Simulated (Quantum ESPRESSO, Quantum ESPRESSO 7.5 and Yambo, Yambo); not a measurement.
## A GW chain in Yambo: HfS2 (1T monolayer)

How does a plane-wave GW calculation on HfS2 (1T monolayer) run from the first input to the gap?

Method: PBE and many-body steps on it, plane waves, in Quantum ESPRESSO 7.5 and Yambo 5.3.0.

### Step 1. The starting structure

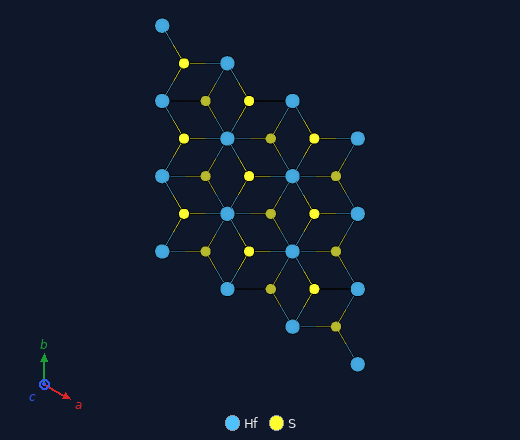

The cell as given, from above (hafnium blue, sulfur yellow). 3×3×1 cells are drawn. Some periodic images of atoms are drawn too.

The cell holds 3 atoms: 1 Hf and 2 S. Cell: a = 4.079 Å, b = 4.079 Å, c = 16.000 Å, α = 90.0°, β = 90.0°, γ = 120.0°. It derives from  ([{'formula': 'HfS2', 'spacegroup': 164, 'source': 'prototype of the bulk crystal'}]). Vacuum lies along c.

The start is a generated structure, not a measured one. Spin-orbit coupling is left out unless a step names it.

### Step 2. Relaxation

This step: Quantum ESPRESSO 7.5; DFT, PBE, plane waves, norm-conserving pseudopotentials.

A relaxation at this level of theory: leftover forces would pass straight into the levels.

Contents of pw.in:

```
&control
  calculation = 'vc-relax'
  prefix = 'x'
  outdir = 'o'
  pseudo_dir = 'pseudo'
  forc_conv_thr = 4e-4
  nstep = 60
/
&system
  ibrav = 0
  nat = 3
  ntyp = 2
  ecutwfc = 66.69999999999999
  nbnd = 17
  force_symmorphic = .true.
  occupations = 'smearing'
  smearing = 'fd'
  degauss = 0.002
/
&electrons
  conv_thr = 1e-9
  electron_maxstep = 80
  mixing_beta = 0.5
/
&ions
/
&cell
  press_conv_thr = 0.3
  cell_dofree = '2Dxy'
/
ATOMIC_SPECIES
  Hf 178.49 Hf.upf
  S 32.06 S.upf
CELL_PARAMETERS angstrom
  4.0792851200 -0.0000000000 0.0000000000
  -2.0396425600 3.5327645432 0.0000000000
  0.0000000000 0.0000000000 16.0000000000
ATOMIC_POSITIONS crystal
  Hf 0.0000000000 0.0000000000 0.5000000000
  S 0.3333333333 0.6666666667 0.6035980419
  S 0.6666666667 0.3333333333 0.3964019581
K_POINTS automatic
  6 6 1 0 0 0
```

Launch:

```bash
$ OMP_NUM_THREADS=1 mpirun -n 16 pw.x -nk 8 -in pw.in > pw.out
```

What it wrote:

```text
Program PWSCF v.7.5 starts

     This program is part of the open-source Quantum ESPRESSO suite
     for quantum simulation of materials; please cite
         "P. Giannozzi et al., J. Phys.:Condens. Matter 21 395502 (2009);
         "P. Giannozzi et al., J. Phys.:Condens. Matter 29 465901 (2017);
         "P. Giannozzi et al., J. Chem. Phys. 152 154105 (2020);
     in publications or presentations arising from this work. More details at
     Message from routine setup:
     using ibrav=0 with symmetry is DISCOURAGED, use correct ibrav instead

     Message from routine divide_et_impera:
     suboptimal parallelization: some nodes have no k-points

     bravais-lattice index     =            0
     lattice parameter (alat)  =       7.7087  a.u.
     unit-cell volume          =    1556.0206 (a.u.)^3
     number of atoms/cell      =            3
     number of atomic types    =            2
     number of electrons       =        24.00
     number of Kohn-Sham states=           17
     kinetic-energy cutoff     =      66.7000  Ry
     charge density cutoff     =     266.8000  Ry
     scf convergence threshold =      1.0E-09
     mixing beta               =       0.5000
     number of iterations used =            8  plain     mixing
     energy convergence thresh.=      1.0E-04
     force convergence thresh. =      4.0E-04
     press convergence thresh. =      3.0E-01
     Exchange-correlation= PBE
                           (   1   4   3   4   0   0   0)
     nstep                     =           60

     celldm(1)=   7.708732  celldm(2)=   0.000000  celldm(3)=   0.000000
     celldm(4)=   0.000000  celldm(5)=   0.000000  celldm(6)=   0.000000

     crystal axes: (cart. coord. in units of alat)
               a(1) = (   1.000000  -0.000000   0.000000 )
               a(2) = (  -0.500000   0.866025   0.000000 )
               a(3) = (   0.000000   0.000000   3.922256 )

     reciprocal axes: (cart. coord. in units 2 pi/alat)
               b(1) = (  1.000000  0.577350 -0.000000 )
               b(2) = (  0.000000  1.154701 -0.000000 )
               b(3) = ( -0.000000 -0.000000  0.254955 )
     Pseudo is Norm-conserving + core correction, Zval = 12.0
     Generated using ONCVPSP code by D. R. Hamann
     Using radial grid of 1656 points,  8 beta functions with:
     Pseudo is Norm-conserving + core correction, Zval =  6.0
     Generated using ONCVPSP code by D. R. Hamann
     Using radial grid of 1146 points,  6 beta functions with:
     Hf               12.00   178.49000     Hf( 1.00)
     S                 6.00    32.06000     S ( 1.00)

     12 Sym. Ops., with inversion, found

   Cartesian axes

     site n.     atom                  positions (alat units)
         1        Hf     tau(   1) = (   0.0000000   0.0000000   1.9611279  )
[...]
12 Sym. Ops., with inversion, found

   Cartesian axes

     site n.     atom                  positions (alat units)
         1        Hf     tau(   1) = (  -0.0000000   0.0000000   1.9611279  )
         2        S      tau(   2) = (  -0.0000000   0.5171312   2.3148515  )
         3        S      tau(   3) = (   0.4478488   0.2585656   1.6074044  )

     number of k points=     7  Fermi-Dirac smearing, width (Ry)=  0.0020
                       cart. coord. in units 2pi/alat
[...]
k(    6) = (   0.1860747   0.5371514   0.0000000), wk =   0.6666667
        k(    7) = (   0.3721494   0.6445817   0.0000000), wk =   0.1111111

     Dense  grid:    91771 G-vectors     FFT dimensions: (  36,  36, 160)

     Initial potential from superposition of free atoms

     starting charge      23.9981, renormalised to      24.0000
     Starting wfcs are   18 randomized atomic wfcs

     per-process dynamical memory:    40.5 Mb

     Self-consistent Calculation

[...]
total energy              =    -157.32145830 Ry
[...]
iteration # 13     ecut=    66.70 Ry     beta= 0.50

     total energy              =    -157.32145830 Ry
     estimated scf accuracy    <          4.8E-11 Ry

     iteration # 14     ecut=    66.70 Ry     beta= 0.50

     End of self-consistent calculation

[...]
k = 0.0000 0.2149 0.0000 ( 11453 PWs)   bands (ev):

[...]
4.1269

          k = 0.0000 0.4297 0.0000 ( 11474 PWs)   bands (ev):

   -63.5135 -32.1753 -32.1199 -32.0713 -13.3368 -12.8864  -5.4441  -4.6487
    -3.9347  -3.8194  -2.5345  -2.3219   0.0028   2.2258   2.4766   4.1949
     4.4225

          k =-0.0000-0.6446 0.0000 ( 11496 PWs)   bands (ev):

     [... further k-points ...]

     the Fermi energy is    -0.8439 ev

!    total energy              =    -157.32145830 Ry
     estimated scf accuracy    <          2.8E-13 Ry
     smearing contrib. (-TS)   =      -0.00000000 Ry
     internal energy E=F+TS    =    -157.32145830 Ry

     The total energy is F=E-TS. E is the sum of the following terms:
     one-electron contribution =    -523.39881767 Ry
     hartree contribution      =     261.53727602 Ry
     xc contribution           =     -41.21357176 Ry
     ewald contribution        =     145.75365511 Ry

     convergence has been achieved in  14 iterations

     Forces acting on atoms (cartesian axes, Ry/au):

[...]
atom    2 type  2   force =     0.00000000    0.00000000    0.00000523
     atom    3 type  2   force =    -0.00000000    0.00000000   -0.00000523

     Total force =     0.000007     Total SCF correction =     0.000001
     SCF correction compared to forces is large: reduce conv_thr to get better values

     Computing stress (Cartesian axis) and pressure

          total   stress  (Ry/bohr**3)                   (kbar)     P=       -0.01
[...]
-0.00000000  -0.00000010   0.00000000           -0.00       -0.02        0.00
   0.00000000   0.00000000  -0.00000010            0.00        0.00       -0.01

     XML data file, charge density, pseudopotentials, collected wavefunctions

=------------------------------------------------------------------------------=
   JOB DONE.
=------------------------------------------------------------------------------=
```

The job ended after 62 s (16 MPI ranks of Intel Xeon 6975P-C (Granite Rapids), shared host; peak memory 1.5 GiB; 12 min of CPU time).

The steps of the relaxation:

```tsv
step	energy less that of the first step (eV)	largest force (eV/Å)	volume (Å³)
1	0.0000	2.7687	230.58
2	-0.5259	2.4142	225.15
3	-1.0431	1.9335	218.92
4	-1.6405	0.9865	209.00
5	-1.8789	0.8830	194.43
6	-1.9138	0.2950	197.32
7	-1.9255	0.2689	196.32
8	-1.9373	0.2436	195.22
9	-1.9527	0.2077	193.57
10	-1.9712	0.1513	191.12
11	-1.9879	0.0619	187.47
12	-1.9913	0.0061	184.81
13	-1.9913	0.0002	184.99
14	-1.9909	0.0001	184.99
```

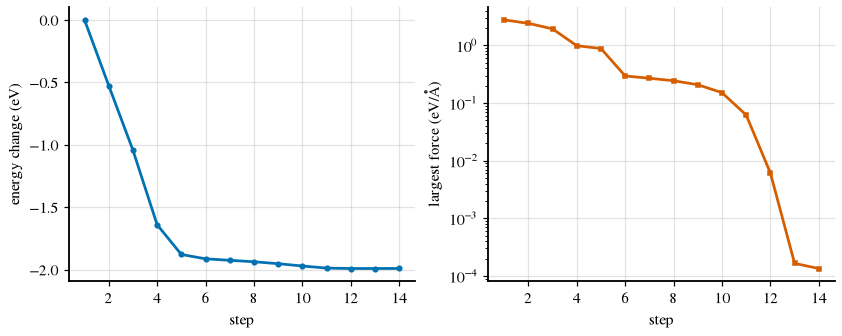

Energy and largest force along the relaxation.

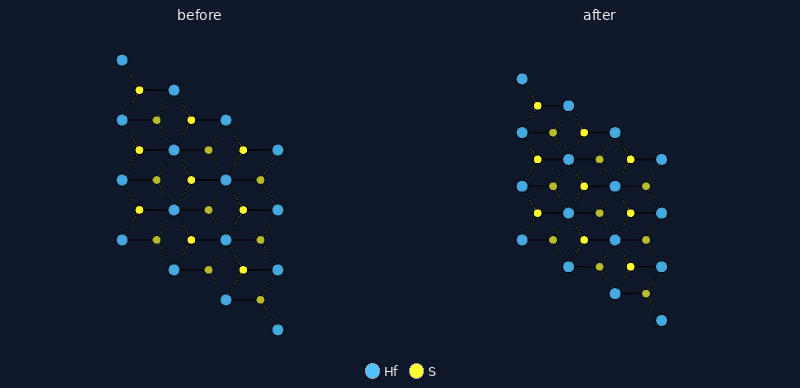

The structure before and after the relaxation, drawn at the same scale.

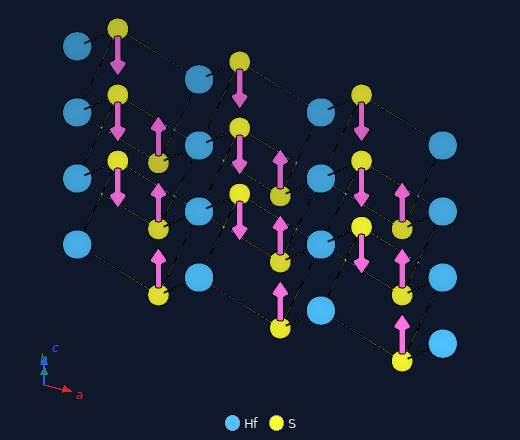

Displacements in the relaxation, exaggerated, measured against the changing cell; the longest in the cell stands for 0.21 Å. 3×3×1 cells are drawn. Some periodic images of atoms are drawn too.

```tsv
cell as run	before	after	change
a (Å)	4.079	3.654	-10.4 %
b (Å)	4.079	3.654	-10.4 %
```

The atoms that moved most (Å, along periodic axes as changes of fractional coordinates times the final cell, across vacuum about the mean position):

```tsv
atom	dx	dy	dz	length
S2	0.000	0.000	-0.215	0.215
S3	0.000	0.000	0.215	0.215
```

Final coordinates:

```
Hf S
1.0
     3.65381    0.00000    0.00000
    -1.82690    3.16429    0.00000
     0.00000    0.00000   16.00000
Hf S
1 2
Cartesian
  0.0000 0.0000 8.0000
  0.0000 2.1095 9.4429
  1.8269 1.0548 6.5571
```

### Step 3. Ground state

The ground-state density comes first.

Contents of pw.in:

```
&control
  calculation = 'scf'
  prefix = 'x'
  outdir = 'o'
  pseudo_dir = 'pseudo'
  tprnfor = .true.
  tstress = .true.
/
&system
  ibrav = 0
  nat = 3
  ntyp = 2
  ecutwfc = 50.0
  nbnd = 17
  force_symmorphic = .true.
/
&electrons
  conv_thr = 1e-10
  electron_maxstep = 80
  mixing_beta = 0.5
/
ATOMIC_SPECIES
  Hf 178.49 Hf.upf
  S 32.06 S.upf
CELL_PARAMETERS angstrom
  3.6538056878 0.0000000000 0.0000000000
  -1.8269028439 3.1642885461 0.0000000000
  0.0000000000 0.0000000000 16.0000000000
ATOMIC_POSITIONS crystal
  Hf 0.0000000000 0.0000000000 0.5000000000
  S 0.3333333333 0.6666666667 0.5901837050
  S 0.6666666667 0.3333333333 0.4098162950
K_POINTS automatic
  9 9 1 0 0 0
```

What it wrote:

```text
[banner, memory and clock lines left out]
Program PWSCF v.7.5 starts

     Message from routine setup:
     using ibrav=0 with symmetry is DISCOURAGED, use correct ibrav instead

     bravais-lattice index     =            0
     lattice parameter (alat)  =       6.9047  a.u.
     unit-cell volume          =    1248.3550 (a.u.)^3
     number of atoms/cell      =            3
     number of atomic types    =            2
     number of electrons       =        24.00
     number of Kohn-Sham states=           17
     kinetic-energy cutoff     =      50.0000  Ry
     charge density cutoff     =     200.0000  Ry
     scf convergence threshold =      1.0E-10
     mixing beta               =       0.5000
     number of iterations used =            8  plain     mixing
     Exchange-correlation= PBE
                           (   1   4   3   4   0   0   0)

     celldm(1)=   6.904692  celldm(2)=   0.000000  celldm(3)=   0.000000
     celldm(4)=   0.000000  celldm(5)=   0.000000  celldm(6)=   0.000000

     crystal axes: (cart. coord. in units of alat)
               a(1) = (   1.000000   0.000000   0.000000 )
               a(2) = (  -0.500000   0.866025   0.000000 )
               a(3) = (   0.000000   0.000000   4.378996 )

     reciprocal axes: (cart. coord. in units 2 pi/alat)
               b(1) = (  1.000000  0.577350 -0.000000 )
               b(2) = (  0.000000  1.154701  0.000000 )
               b(3) = (  0.000000 -0.000000  0.228363 )
     Pseudo is Norm-conserving + core correction, Zval = 12.0
     Generated using ONCVPSP code by D. R. Hamann
     Using radial grid of 1656 points,  8 beta functions with:
     Pseudo is Norm-conserving + core correction, Zval =  6.0
     Generated using ONCVPSP code by D. R. Hamann
     Using radial grid of 1146 points,  6 beta functions with:
     Hf               12.00   178.49000     Hf( 1.00)
     S                 6.00    32.06000     S ( 1.00)

     12 Sym. Ops., with inversion, found

   Cartesian axes

     site n.     atom                  positions (alat units)
         1        Hf     tau(   1) = (   0.0000000   0.0000000   2.1894979  )
         2        S      tau(   2) = (  -0.0000000   0.5773503   2.5844120  )
         3        S      tau(   3) = (   0.5000000   0.2886751   1.7945839  )

     number of k points=    12
                       cart. coord. in units 2pi/alat
        k(    1) = (   0.0000000   0.0000000   0.0000000), wk =   0.0246914
        k(    2) = (   0.0000000   0.1283001   0.0000000), wk =   0.1481481
        k(    3) = (   0.0000000   0.2566001   0.0000000), wk =   0.1481481
        k(    4) = (   0.0000000   0.3849002   0.0000000), wk =   0.1481481
        k(    5) = (   0.0000000   0.5132002   0.0000000), wk =   0.1481481
        k(    6) = (   0.1111111   0.1924501   0.0000000), wk =   0.1481481
        k(    7) = (   0.1111111   0.3207501   0.0000000), wk =   0.2962963
        k(    8) = (   0.1111111   0.4490502   0.0000000), wk =   0.2962963
        k(    9) = (   0.1111111   0.5773503   0.0000000), wk =   0.1481481
        k(   10) = (   0.2222222   0.3849002   0.0000000), wk =   0.1481481
        k(   11) = (   0.2222222   0.5132002   0.0000000), wk =   0.2962963
        k(   12) = (   0.3333333   0.5773503   0.0000000), wk =   0.0493827

     Dense  grid:    59669 G-vectors     FFT dimensions: (  32,  32, 144)

     Initial potential from superposition of free atoms

     starting charge      23.9981, renormalised to      24.0000
     Starting wfcs are   18 randomized atomic wfcs

     per-process dynamical memory:    25.1 Mb

     Self-consistent Calculation

     iteration #  1     ecut=    50.00 Ry     beta= 0.50

     Threshold (ethr) on eigenvalues was too large:
     Diagonalizing with lowered threshold

     total energy              =    -157.25745645 Ry
     estimated scf accuracy    <       0.22918764 Ry

     iteration #  2     ecut=    50.00 Ry     beta= 0.50

     total energy              =    -157.29608722 Ry
     estimated scf accuracy    <       0.09995319 Ry

     iteration #  3     ecut=    50.00 Ry     beta= 0.50

     total energy              =    -157.32027645 Ry
     estimated scf accuracy    <       0.01071530 Ry

     iteration #  4     ecut=    50.00 Ry     beta= 0.50

     total energy              =    -157.32144132 Ry
     estimated scf accuracy    <       0.00098813 Ry

     iteration #  5     ecut=    50.00 Ry     beta= 0.50

     total energy              =    -157.32156940 Ry
     estimated scf accuracy    <       0.00018559 Ry

     iteration #  6     ecut=    50.00 Ry     beta= 0.50

     total energy              =    -157.32161911 Ry
     estimated scf accuracy    <       0.00001257 Ry

     iteration #  7     ecut=    50.00 Ry     beta= 0.50

     total energy              =    -157.32162016 Ry
     estimated scf accuracy    <       0.00000150 Ry

     iteration #  8     ecut=    50.00 Ry     beta= 0.50

     total energy              =    -157.32162077 Ry
     estimated scf accuracy    <       0.00000038 Ry

     iteration #  9     ecut=    50.00 Ry     beta= 0.50

     total energy              =    -157.32162082 Ry
     estimated scf accuracy    <       0.00000002 Ry

     iteration # 10     ecut=    50.00 Ry     beta= 0.50

     total energy              =    -157.32162083 Ry
     estimated scf accuracy    <          1.0E-09 Ry

     iteration # 11     ecut=    50.00 Ry     beta= 0.50

     total energy              =    -157.32162083 Ry
     estimated scf accuracy    <          1.7E-10 Ry

     iteration # 12     ecut=    50.00 Ry     beta= 0.50

     End of self-consistent calculation

          k = 0.0000 0.0000 0.0000 (  7467 PWs)   bands (ev):

   -63.5103 -32.1374 -32.0342 -32.0342 -14.2600 -12.8743  -5.4754  -4.0997
    -4.0997  -2.3280  -1.5117  -1.5117   0.5912   0.5912   1.3455   3.8131
     4.2238

          k = 0.0000 0.1283 0.0000 (  7463 PWs)   bands (ev):

   -63.5096 -32.1334 -32.0554 -32.0389 -14.1228 -12.8855  -5.3257  -4.3641
    -4.0283  -2.3162  -2.0739  -1.8235   0.5925   0.9925   1.6125   3.5995
     4.1537

          k = 0.0000 0.2566 0.0000 (  7445 PWs)   bands (ev):

   -63.5079 -32.1235 -32.1082 -32.0510 -13.7587 -12.9094  -5.0237  -4.6861
    -3.8821  -3.5951  -2.2979  -1.9364   0.3066   1.6863   2.0972   3.4276
     4.1625

          k = 0.0000 0.3849 0.0000 (  7434 PWs)   bands (ev):

     [... further k-points ...]

     highest occupied, lowest unoccupied level (ev):    -1.5117   -0.1464

!    total energy              =    -157.32162083 Ry
     estimated scf accuracy    <          4.3E-12 Ry

     The total energy is the sum of the following terms:
     one-electron contribution =    -523.40072530 Ry
     hartree contribution      =     261.53810554 Ry
     xc contribution           =     -41.21265616 Ry
     ewald contribution        =     145.75365509 Ry

     convergence has been achieved in  12 iterations

     Forces acting on atoms (cartesian axes, Ry/au):

     atom    1 type  1   force =    -0.00000000    0.00000000    0.00000000
     atom    2 type  2   force =     0.00000000    0.00000000    0.00030944
     atom    3 type  2   force =     0.00000000    0.00000000   -0.00030944

     Total force =     0.000438     Total SCF correction =     0.000005

     Computing stress (Cartesian axis) and pressure

          total   stress  (Ry/bohr**3)                   (kbar)     P=       -0.97
  -0.00000801  -0.00000000   0.00000000           -1.18       -0.00        0.00
   0.00000000  -0.00000801   0.00000000            0.00       -1.18        0.00
   0.00000000   0.00000000  -0.00000369            0.00        0.00       -0.54

     XML data file, charge density, pseudopotentials, collected wavefunctions
```

It took 4.8 s on 16 MPI ranks; peak memory 1.1 GiB; 53 s of CPU time.

This step gave:

```yaml
total_energy: -2140.4697 eV
gap: 1.365 eV
k_of_the_valence_top: 0, 0, 0
k_of_the_conduction_bottom: 0, 0.4444, 0
least_direct_gap: 2.103 eV
pressure: -0.097 GPa
```

The gap is indirect, with the least direct gap 0.74 eV higher.

(Continued in part 2 of 3.)

[Paths, hosts, dates, memory and timing lines, banners, echoed tables and standing remarks are left out of the program output.]

[Logs are printed without paths, hosts, clocks, repeated set-up lines and the standing remarks that a program may print on its own settings, such as how far it seeks lower states.]

[Runs of the session that timed out or met a known fault of the program may be left out.]

[Hosts, paths, dates, database ids (printed as entryN), source tags and the programs' standing remarks are cut or masked in the printed files.]
